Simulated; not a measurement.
# Distances in amorphous 88TeO₂–12Bi₂O₃ (mol %)

Amorphous 88TeO₂–12Bi₂O₃ (mol %) at 5.30 g/cm³. 107 atoms were held at 1800 K for 1 ps with the machine-learned potential MACE-MP-0b2 and cooled to 300 K within 6.6 ps, which gives the atoms little time to settle. After that cell and atoms were relaxed with PBE, which took the density from 6.03 to 5.30 g/cm³. g(r) compares the number of pairs at each distance with that of a uniform spread of atoms; distances are smeared by 0.05 Å.

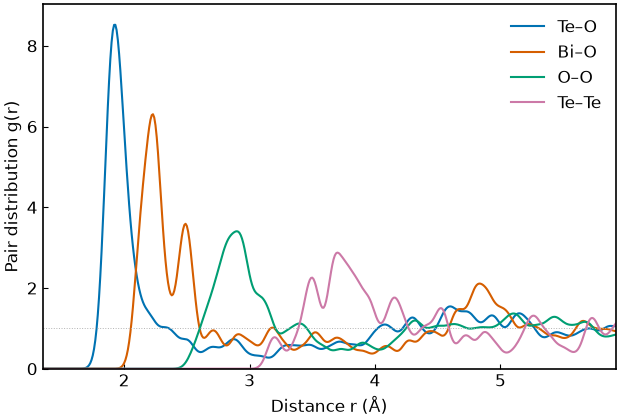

g(r) of Te–O peaks at 1.9 Å. Counted to 2.6 Å, a Te atom has 4.0 O neighbours on average, and 0.1 Å less or more makes that 3.8 or 4.1. g(r) of Bi–O peaks at 2.2 Å. Counted to 2.8 Å, a Bi atom has 4.9 O neighbours on average, and 0.1 Å less or more makes that 4.6 or 5.0. The curves end at 5.9 Å, half the width of the periodic box.

Unless a measurement is named, the values are calculated.

Cost of the run (cell relaxation, PBE, Bi8Te29O70, 107 atoms, k-mesh 1×1×1, cutoff 420 eV): 24 min of wall time on 4 threads of Intel Xeon 6975P-C (Granite Rapids), shared host.
